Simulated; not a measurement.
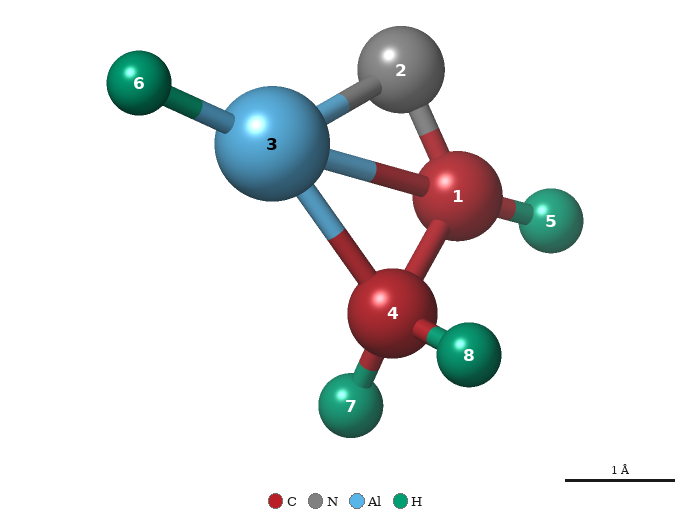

Orthographic view with a scale bar. The computed structure is the end point of a PBE0-D4/def2-TZVP optimisation. No frequency run is at hand to confirm it as a minimum.

Write Cartesian coordinates in Å in the frame of the picture: x to the right, y up, z towards the viewer, origin at the mean of the atomic positions.

```xyz
8
C2H4AlN
C    0.73   0.25  -0.70
N    0.20   1.42  -0.67
Al  -0.99   0.74   0.57
C    0.12  -0.83   0.19
H    1.59   0.02  -1.34
H   -2.22   1.30   1.39
H   -0.26  -1.69  -0.37
H    0.83  -1.22   0.93
```

Cost: the PBE0-D4/def2-TZVP run behind this (8 atoms in its input) took 19 s (wall time) on 2 threads of Arm Neoverse V1. The host was shared, so the time is rough. The program was a development build.
